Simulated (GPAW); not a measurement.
# Work function of 2H-MoS2 monolayer at several levels

How far do functional and basis move the work function of 2H-MoS2 monolayer? Where a layer proves gapped, the work function hangs on where the smearing puts the Fermi level, and the band edges take its place.

Program: GPAW 26.7.0. Level of theory: GPAW, PAW setups; layer in a repeated cell with vacuum, relaxation of atoms and in-plane cell, in the first sound run; inputs show where later runs differ. Results are calculated unless marked as measured.

**1. The starting structure**

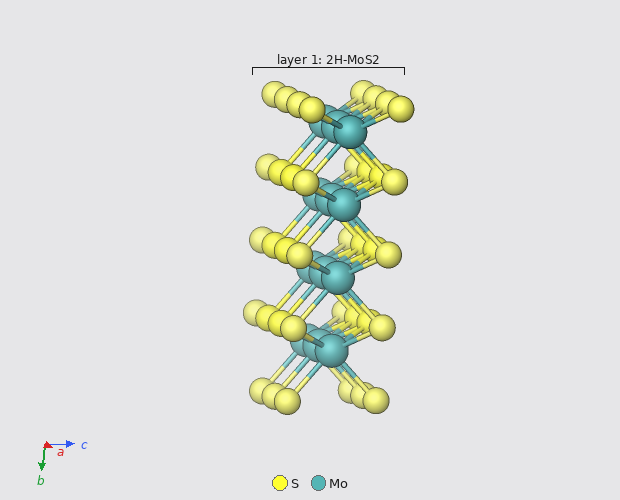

The cell as given, from the side, with the c axis across the page (sulfur yellow, molybdenum teal). 2×3×1 cells are drawn. Some periodic images of atoms are drawn too.

The cell holds 3 atoms: 2 S and 1 Mo. Its edges and angles: a = 3.180 Å, b = 3.180 Å, c = 21.263 Å, α = 90.0°, β = 90.0°, γ = 120.0°. Vacuum lies along c.

**2. Relaxation**

The atoms are relaxed first, since the surface dipole, and with it the work function, follows the positions of the outer layers.

Input file run.py:

```python
import json
import numpy as np
from ase import Atoms
from ase.filters import FrechetCellFilter
from ase.optimize import BFGS
from gpaw import GPAW, PW

slab = Atoms(
    ['S', 'Mo', 'S'],
    positions=[
        [-0.00000, 1.83597, 9.00000],
        [0.00000, 0.00000, 10.63130],
        [-0.00000, 1.83597, 12.26260]],
    cell=[[3.18, 0.0, 0.0], [-1.59, 2.75396, 0.0], [0.0, 0.0, 21.2626]],
    pbc=[True, True, True])

slab.calc = GPAW(mode=PW(600), xc='PBE', kpts={'size': (12, 12, 1), 'gamma': True},
                 occupations={'name': 'fermi-dirac', 'width': 0.05}, nbands='160%',
                 convergence={'density': 1e-05}, maxiter=200,
                 symmetry={'tolerance': 1e-3}, txt='slab.txt')
result = {}
# The in-plane cell is free; stress needs a cell that repeats along all three vectors
path = []
opt = BFGS(FrechetCellFilter(slab, mask=[1, 1, 0, 0, 0, 1]), maxstep=0.2)
opt.attach(lambda: path.append((slab.get_potential_energy(), slab.positions.tolist(), slab.get_forces().tolist())))
result['relaxed'] = bool(opt.run(fmax=0.02, steps=45))
result['path'] = path
result['cell'] = slab.cell.tolist()
print('in-plane lattice', slab.cell.cellpar().round(4)[[0, 1, 5]])
energy = slab.get_potential_energy()
fermi = slab.calc.get_fermi_level()
v = slab.calc.get_electrostatic_potential().mean((0, 1)) - fermi
n = slab.calc.get_pseudo_density().mean((0, 1))
L = slab.cell[2, 2]
z = np.arange(len(v)) * L / len(v)
low, high = slab.positions[:, 2].min(), slab.positions[:, 2].max()
below, above = np.interp([low - 6.8, high + 6.8], z, v)
slopes = [np.interp(x, z, np.gradient(v, z)) for x in (low - 6.8, high + 6.8)]
eps = np.array([[slab.calc.get_eigenvalues(k, s) for k in range(len(slab.calc.get_ibz_k_points()))]
                for s in range(slab.calc.get_number_of_spins())]) - fermi
top, bottom = eps[eps < 0].max(), eps[eps > 0].min()
dipole = slab.get_dipole_moment()[2]
print(f'energy {energy:.4f} eV, Fermi level {fermi:.4f} eV, dipole {dipole:.5f} e A')
print(f'potential 6.8 A off the faces, from the Fermi level: lower {below:.4f} eV, upper {above:.4f} eV')
print(f'slope of the potential there: lower {slopes[0]:.5f}, upper {slopes[1]:.5f} eV/A')
print(f'nearest levels on the mesh: {top:.4f} and {bottom:.4f} eV')
print('magnetic moment', round(slab.get_magnetic_moment(), 3))
result.update(energy=energy, fermi=fermi, dipole=dipole, below=below, above=above, slopes=slopes, edges=[top, bottom],
              z=z.tolist(), v=v.tolist(), n=n.tolist(), positions=slab.positions.tolist(),
              forces=slab.get_forces(apply_constraint=False).tolist(), moments=slab.get_magnetic_moments().tolist())
json.dump(result, open('result.json', 'w'))
```

Launch:

```
$ OMP_NUM_THREADS=1 OPENBLAS_NUM_THREADS=1 python run.py
```

What it wrote:

```text
Step          Energy          fmax
BFGS:    0      -22.045334        1.126884
BFGS:    1      -22.079844        0.845540
BFGS:    2      -22.118399        0.211086
BFGS:    3      -22.119638        0.151705
BFGS:    4      -22.121297        0.083198
BFGS:    5      -22.122591        0.060316
BFGS:    6      -22.122864        0.017728
in-plane lattice [  3.184   3.184 120.   ]
energy -22.1229 eV, Fermi level -1.2414 eV, dipole 0.00001 e A
potential 6.8 A off the faces, from the Fermi level: lower 5.1042 eV, upper 5.1042 eV
slope of the potential there: lower -0.00000, upper 0.00000 eV/A
nearest levels on the mesh: -0.8485 and 0.8043 eV
magnetic moment 0.0
```

Wall time 4.1 min (1 thread of Arm Neoverse V2, shared host); peak memory 0.33 GiB.

This step gave:

| Property | Result |
| --- | --- |
| dipole along the normal | 8.18e-6 e·Å |
| levels nearest the Fermi level on the mesh | -0.8485, 0.8043 eV from the Fermi level |

Table of electrostatic potential energy of an electron (without an applied field's), less the Fermi level, planar mean by z:

```tsv
z (Å)	electrostatic potential energy of an electron (without an applied field's), less the Fermi level, planar mean (eV)
0	5.10
1	5.10
2	5.10
3	5.10
4	5.10
5	5.10
6	5.10
7	5.03
8	3.33
9	-18.6
10	-8.76
11	-15.7
12	-16.1
13	1.07
14	4.93
15	5.10
16	5.10
17	5.10
18	5.10
19	5.10
20	5.10
21	5.10
```

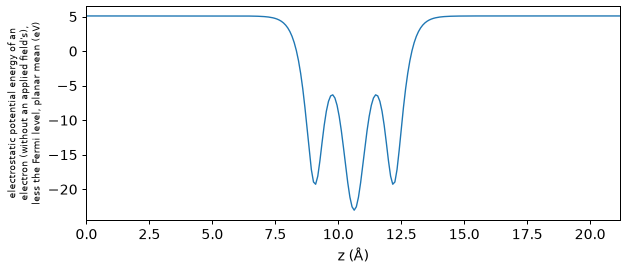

Electrostatic potential energy of an electron (without an applied field's), less the Fermi level, planar mean against z.

Pseudo valence density, planar mean against z:

```tsv
z (Å)	pseudo valence density, planar mean (e/Å³)
4	0
6	1.9e-4
8	0.0968
10	0.556
12	0.466
14	0.00964
16	2.1e-5
```

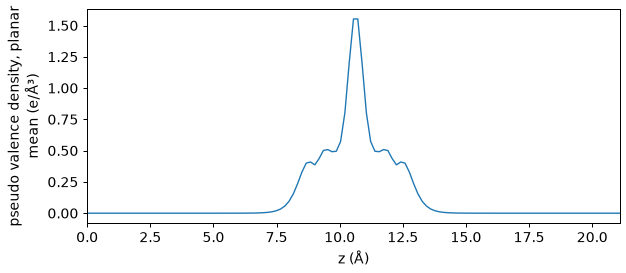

Pseudo valence density, planar mean, plotted against z.

The relaxation lowered the energy of the cell by 0.0775 eV (energies extrapolated to zero smearing; the optimiser's log prints free energies). The largest force left on a free atom is 0.018 eV/Å.

**3. The slab's potential**

The work function is the vacuum plateau of the electrostatic potential less the Fermi level; a dipole layer lets the two faces have plateaus of their own.

This step: GPAW, PAW setups; slab in vacuum (GPAW 26.7.0).

The cell differs from the one that the last finished run ended in (c 21.263 → 21.129 Å).

Edit run.py of step 2 so:

```diff
@@ -3,4 +3,2 @@
 from ase import Atoms
-from ase.filters import FrechetCellFilter
-from ase.optimize import BFGS
 from gpaw import GPAW, PW
@@ -10,21 +8,14 @@
     positions=[
-        [-0.00000, 1.83597, 9.00000],
-        [0.00000, 0.00000, 10.63130],
-        [-0.00000, 1.83597, 12.26260]],
-    cell=[[3.18, 0.0, 0.0], [-1.59, 2.75396, 0.0], [0.0, 0.0, 21.2626]],
-    pbc=[True, True, True])
+        [0.00000, 1.83829, 9.00000],
+        [0.00000, -0.00000, 10.56434],
+        [0.00000, 1.83829, 12.12868]],
+    cell=[[3.18402, 0.0, 0.0], [-1.59201, 2.75744, 0.0], [0.0, 0.0, 21.1287]],
+    pbc=[True, True, False])
 
-slab.calc = GPAW(mode=PW(600), xc='PBE', kpts={'size': (12, 12, 1), 'gamma': True},
+slab.calc = GPAW(mode=PW(400), xc='PBE', kpts={'size': (12, 12, 1), 'gamma': True},
                  occupations={'name': 'fermi-dirac', 'width': 0.05}, nbands='160%',
                  convergence={'density': 1e-05}, maxiter=200,
+                 poissonsolver={'dipolelayer': 'xy'},
                  symmetry={'tolerance': 1e-3}, txt='slab.txt')
 result = {}
-# The in-plane cell is free; stress needs a cell that repeats along all three vectors
-path = []
-opt = BFGS(FrechetCellFilter(slab, mask=[1, 1, 0, 0, 0, 1]), maxstep=0.2)
-opt.attach(lambda: path.append((slab.get_potential_energy(), slab.positions.tolist(), slab.get_forces().tolist())))
-result['relaxed'] = bool(opt.run(fmax=0.02, steps=45))
-result['path'] = path
-result['cell'] = slab.cell.tolist()
-print('in-plane lattice', slab.cell.cellpar().round(4)[[0, 1, 5]])
 energy = slab.get_potential_energy()
```

What it wrote:

```text
energy -22.0738 eV, Fermi level -1.2169 eV, dipole -0.00019 e A
potential 6.8 A off the faces, from the Fermi level: lower 5.1028 eV, upper 5.1070 eV
slope of the potential there: lower -0.00001, upper 0.00001 eV/A
nearest levels on the mesh: -0.8487 and 0.8034 eV
magnetic moment 0.0
```

Wall time 19 s (1 thread); peak memory 0.19 GiB.

This step gave:

```yaml
dipole_along_the_normal: -1.91e-4 e·Å
levels_nearest_the_fermi_level_on_the_mesh: -0.8487, 0.8034 eV from the Fermi level
upper_work_function: 5.107 eV
lower_work_function: 5.103 eV
upper_ionisation_energy: 5.956 eV
```

Table of electrostatic potential energy of an electron (without an applied field's), less the Fermi level, planar mean by z:

```tsv
z (Å)	electrostatic potential energy of an electron (without an applied field's), less the Fermi level, planar mean (eV)
0	5.10
2	5.10
4	5.10
6	5.10
8	2.90
10	-10.2
12	-17.7
14	4.96
16	5.11
18	5.11
20	5.11
```

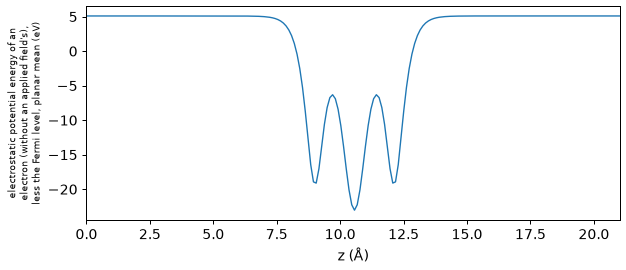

Electrostatic potential energy of an electron (without an applied field's), less the Fermi level, planar mean against z.

Table of pseudo valence density, planar mean by z:

```tsv
z (Å)	pseudo valence density, planar mean (e/Å³)
4	0
6	2.3e-4
8	0.119
10	0.634
12	0.439
14	0.00770
16	1.8e-5
```

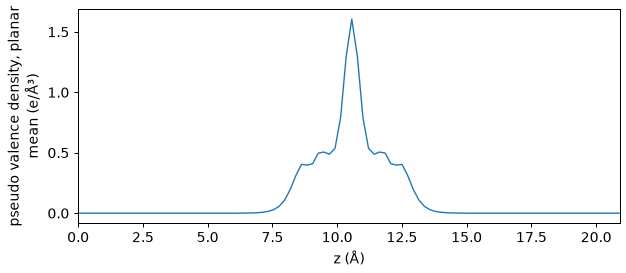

Pseudo valence density, planar mean against z.

The layer is gapped, so the Fermi level lies somewhere inside the gap, set by smearing and numerics, and these work functions are no property of the material; the band edges below the vacuum level are. The potential is flat to 9.3e-6 eV/Å where it is read, so the vacuum is wide enough.

**4. Self-consistent run: xc = "revPBE"**

The same geometry under revPBE, to see how far the functional moves the levels against the vacuum.

Edit run.py of step 3 so:

```diff
@@ -14,3 +14,3 @@
 
-slab.calc = GPAW(mode=PW(400), xc='PBE', kpts={'size': (12, 12, 1), 'gamma': True},
+slab.calc = GPAW(mode=PW(400), xc='revPBE', kpts={'size': (12, 12, 1), 'gamma': True},
                  occupations={'name': 'fermi-dirac', 'width': 0.05}, nbands='160%',
```

What it wrote:

```text
energy -21.0400 eV, Fermi level -1.1315 eV, dipole -0.00019 e A
potential 6.8 A off the faces, from the Fermi level: lower 5.0071 eV, upper 5.0113 eV
slope of the potential there: lower -0.00001, upper 0.00001 eV/A
nearest levels on the mesh: -0.8470 and 0.8025 eV
magnetic moment 0.0
```

Run time: 19 s. Hardware: 1 thread; peak memory 0.19 GiB.

This step gave:

```yaml
levels_nearest_the_fermi_level_on_the_mesh: -0.8470, 0.8025 eV from the Fermi level
upper_work_function: 5.011 eV
lower_work_function: 5.007 eV
upper_ionisation_energy: 5.858 eV
```

The electrostatic potential energy of an electron (without an applied field's), less the Fermi level, planar mean by z:

```tsv
z (Å)	electrostatic potential energy of an electron (without an applied field's), less the Fermi level, planar mean (eV)
0	5.01
2	5.01
4	5.01
6	5.00
8	2.83
10	-10.3
12	-17.8
14	4.87
16	5.01
18	5.01
20	5.01
```

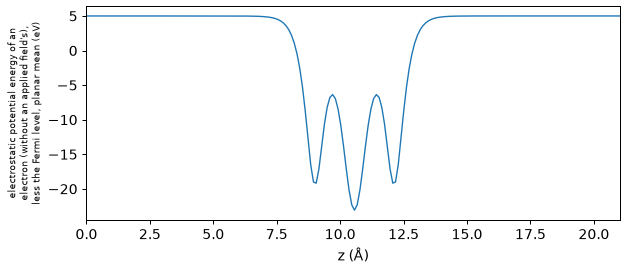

Electrostatic potential energy of an electron (without an applied field's), less the Fermi level, planar mean against z.

Table of pseudo valence density, planar mean by z:

```tsv
z (Å)	pseudo valence density, planar mean (e/Å³)
5	1.3e-5
6	2.4e-4
7	0.00521
8	0.119
9	0.406
10	0.634
11	0.786
12	0.439
13	0.172
14	0.00753
15	3.6e-4
16	1.9e-5
```

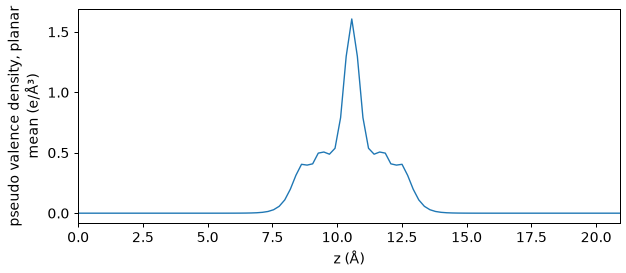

Pseudo valence density, planar mean, plotted against z.

Force by atom:

```tsv
atom	x (eV/Å)	y (eV/Å)	z (eV/Å)	size
S1	0.000	0.000	-0.132	0.132
Mo2	0.000	0.000	0.000	0.000
S3	0.000	0.000	0.132	0.132
```

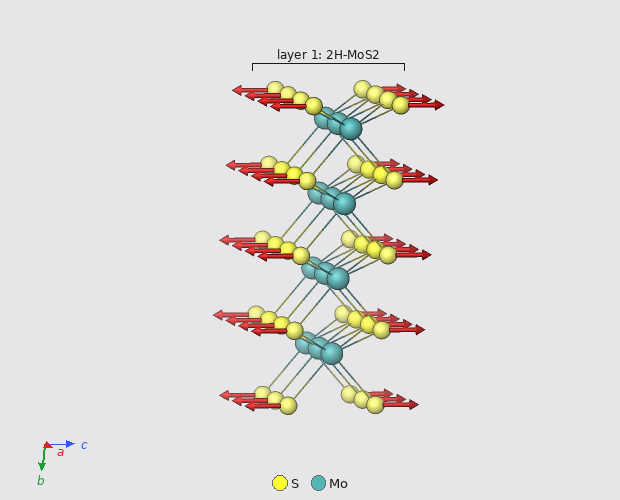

Force as arrows, the longest 0.132 eV/Å. 2×3×1 cells are drawn. Some periodic images of atoms are drawn too.

The highest filled level lies 0.847 eV under the Fermi level, so the ionisation energy from the upper face is 5.011 + 0.847 = 5.858 eV, against 5.956 eV in the base run.

**5. Self-consistent run: xc = "vdW-DF2"**

The same geometry under vdW-DF2, to see how far the functional moves the levels against the vacuum (the van der Waals functionals take revPBE setups).

Edit run.py of step 4 so:

```diff
@@ -14,3 +14,3 @@
 
-slab.calc = GPAW(mode=PW(400), xc='revPBE', kpts={'size': (12, 12, 1), 'gamma': True},
+slab.calc = GPAW(mode=PW(400), xc='vdW-DF2', kpts={'size': (12, 12, 1), 'gamma': True},
                  occupations={'name': 'fermi-dirac', 'width': 0.05}, nbands='160%',
```

What it wrote:

```text
energy -158.1984 eV, Fermi level -1.5148 eV, dipole -0.00019 e A
potential 6.8 A off the faces, from the Fermi level: lower 5.5071 eV, upper 5.5113 eV
slope of the potential there: lower -0.00001, upper 0.00001 eV/A
nearest levels on the mesh: -0.8432 and 0.7998 eV
magnetic moment 0.0
```

It took 26 s on 1 thread; peak memory 0.3 GiB.

This step gave:

| Property | Result |
| --- | --- |
| levels nearest the Fermi level on the mesh | -0.8432, 0.7998 eV from the Fermi level |
| upper work function | 5.511 eV |
| lower work function | 5.507 eV |
| upper ionisation energy | 6.354 eV |

Table of electrostatic potential energy of an electron (without an applied field's), less the Fermi level, planar mean by z:

```tsv
z (Å)	electrostatic potential energy of an electron (without an applied field's), less the Fermi level, planar mean (eV)
0	5.51
2	5.51
4	5.51
6	5.50
8	3.14
10	-10.4
12	-17.6
14	5.34
16	5.51
18	5.51
20	5.51
```

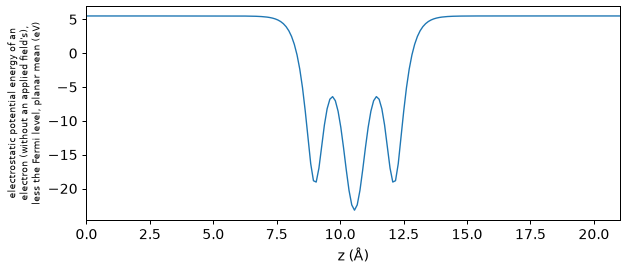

Electrostatic potential energy of an electron (without an applied field's), less the Fermi level, planar mean, plotted against z.

The highest filled level lies 0.843 eV under the Fermi level, so the ionisation energy from the upper face is 5.511 + 0.843 = 6.354 eV, against 5.956 eV in the base run.

**6. Self-consistent run: xc = "LDA"**

The same geometry under LDA, to see how far the functional moves the levels against the vacuum.

Edit run.py of step 5 so:

```diff
@@ -14,3 +14,3 @@
 
-slab.calc = GPAW(mode=PW(400), xc='vdW-DF2', kpts={'size': (12, 12, 1), 'gamma': True},
+slab.calc = GPAW(mode=PW(400), xc='LDA', kpts={'size': (12, 12, 1), 'gamma': True},
                  occupations={'name': 'fermi-dirac', 'width': 0.05}, nbands='160%',
```

What it wrote:

```text
energy -24.6390 eV, Fermi level -1.4518 eV, dipole -0.00019 e A
potential 6.8 A off the faces, from the Fermi level: lower 5.3404 eV, upper 5.3446 eV
slope of the potential there: lower -0.00001, upper 0.00001 eV/A
nearest levels on the mesh: -0.8483 and 0.8031 eV
magnetic moment 0.0
```

Wall time 19 s (1 thread); peak memory 0.18 GiB.

This step gave:

* levels nearest the Fermi level on the mesh: -0.8483, 0.8031 eV from the Fermi level
* upper work function: 5.345 eV
* lower work function: 5.340 eV
* upper ionisation energy: 6.193 eV

The electrostatic potential energy of an electron (without an applied field's), less the Fermi level, planar mean by z:

```tsv
z (Å)	electrostatic potential energy of an electron (without an applied field's), less the Fermi level, planar mean (eV)
0	5.34
2	5.34
4	5.34
6	5.34
8	3.10
10	-9.96
12	-17.5
14	5.20
16	5.34
18	5.34
20	5.34
```

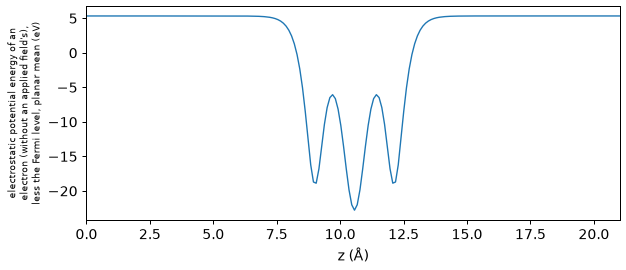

Electrostatic potential energy of an electron (without an applied field's), less the Fermi level, planar mean against z.

The highest filled level lies 0.848 eV under the Fermi level, so the ionisation energy from the upper face is 5.345 + 0.848 = 6.193 eV, against 5.956 eV in the base run.

**7. OptPBE vdW: xc = "optPBE-vdW"**

The same geometry under optPBE-vdW, to see how far the functional moves the levels against the vacuum (the van der Waals functionals take revPBE setups).

Edit run.py of step 6 so:

```diff
@@ -14,3 +14,3 @@
 
-slab.calc = GPAW(mode=PW(400), xc='LDA', kpts={'size': (12, 12, 1), 'gamma': True},
+slab.calc = GPAW(mode=PW(400), xc='optPBE-vdW', kpts={'size': (12, 12, 1), 'gamma': True},
                  occupations={'name': 'fermi-dirac', 'width': 0.05}, nbands='160%',
```

What it wrote:

```text
energy -46.4299 eV, Fermi level -1.4213 eV, dipole -0.00019 e A
potential 6.8 A off the faces, from the Fermi level: lower 5.3594 eV, upper 5.3636 eV
slope of the potential there: lower -0.00001, upper 0.00001 eV/A
nearest levels on the mesh: -0.8445 and 0.8012 eV
magnetic moment 0.0
```

The job ended after 25 s (1 thread; peak memory 0.31 GiB).

Numbers from this step:

```
levels nearest the Fermi level on the mesh : -0.8445, 0.8012 eV from the Fermi level
upper work function                        : 5.364 eV
lower work function                        : 5.359 eV
upper ionisation energy                    : 6.208 eV
```

The electrostatic potential energy of an electron (without an applied field's), less the Fermi level, planar mean by z:

```tsv
z (Å)	electrostatic potential energy of an electron (without an applied field's), less the Fermi level, planar mean (eV)
0	5.36
2	5.36
4	5.36
6	5.35
8	3.05
10	-10.2
12	-17.6
14	5.20
16	5.36
18	5.36
20	5.36
```

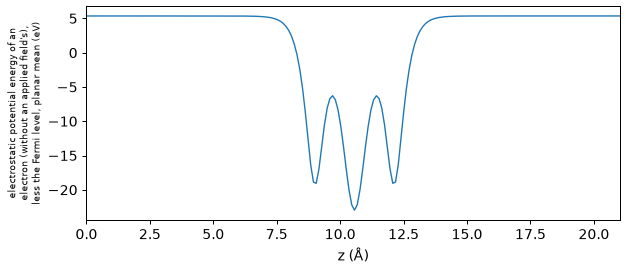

Electrostatic potential energy of an electron (without an applied field's), less the Fermi level, planar mean against z.

The highest filled level lies 0.845 eV under the Fermi level, so the ionisation energy from the upper face is 5.364 + 0.845 = 6.208 eV, against 5.956 eV in the base run.

**8. Self-consistent run: xc = "RPBE"**

The same geometry under RPBE, to see how far the functional moves the levels against the vacuum.

Edit run.py of step 7 so:

```diff
@@ -14,3 +14,3 @@
 
-slab.calc = GPAW(mode=PW(400), xc='optPBE-vdW', kpts={'size': (12, 12, 1), 'gamma': True},
+slab.calc = GPAW(mode=PW(400), xc='RPBE', kpts={'size': (12, 12, 1), 'gamma': True},
                  occupations={'name': 'fermi-dirac', 'width': 0.05}, nbands='160%',
```

What it wrote:

```text
energy -20.8446 eV, Fermi level -1.1299 eV, dipole -0.00019 e A
potential 6.8 A off the faces, from the Fermi level: lower 5.0125 eV, upper 5.0167 eV
slope of the potential there: lower -0.00001, upper 0.00001 eV/A
nearest levels on the mesh: -0.8501 and 0.8036 eV
magnetic moment 0.0
```

It took 19 s on 1 thread; peak memory 0.19 GiB.

This step gave:

| Item | Value |
| --- | --- |
| levels nearest the Fermi level on the mesh | -0.8501, 0.8036 eV from the Fermi level |
| upper work function | 5.017 eV |
| lower work function | 5.012 eV |
| upper ionisation energy | 5.867 eV |

The highest filled level lies 0.850 eV under the Fermi level, so the ionisation energy from the upper face is 5.017 + 0.850 = 5.867 eV, against 5.956 eV in the base run.

**9. Real-space grid: mode = "fd"**

A real-space grid is a second complete basis, so it checks the plane-wave result.

Edit run.py of step 8 so:

```diff
@@ -3,3 +3,3 @@
 from ase import Atoms
-from gpaw import GPAW, PW
+from gpaw import GPAW
 
@@ -14,3 +14,3 @@
 
-slab.calc = GPAW(mode=PW(400), xc='RPBE', kpts={'size': (12, 12, 1), 'gamma': True},
+slab.calc = GPAW(mode='fd', h=0.18, xc='PBE', kpts={'size': (12, 12, 1), 'gamma': True},
                  occupations={'name': 'fermi-dirac', 'width': 0.05}, nbands='160%',
```

What it wrote:

```text
energy -22.0699 eV, Fermi level -5.1062 eV, dipole -0.00020 e A
potential 6.8 A off the faces, from the Fermi level: lower 5.1041 eV, upper 5.1083 eV
slope of the potential there: lower -0.00000, upper 0.00000 eV/A
nearest levels on the mesh: -0.8476 and 0.8042 eV
magnetic moment 0.0
```

Run time: 73 s. Hardware: 1 thread; peak memory 0.45 GiB.

This step gave:

```
dipole along the normal                    : -1.97e-4 e·Å
levels nearest the Fermi level on the mesh : -0.8476, 0.8042 eV from the Fermi level
upper work function                        : 5.108 eV
lower work function                        : 5.104 eV
upper ionisation energy                    : 5.956 eV
```

The highest filled level lies 0.848 eV under the Fermi level, so the ionisation energy from the upper face is 5.108 + 0.848 = 5.956 eV, against 5.956 eV in the base run.

(Continued in part 2 of 2.)

[Logs are printed without paths, hosts, clocks, repeated set-up lines and the standing remarks that a program may print on its own settings, such as how far it seeks lower states.]

[Hosts, paths, dates, database ids (printed as entryN), source tags and the programs' standing remarks are cut or masked in the printed files.]
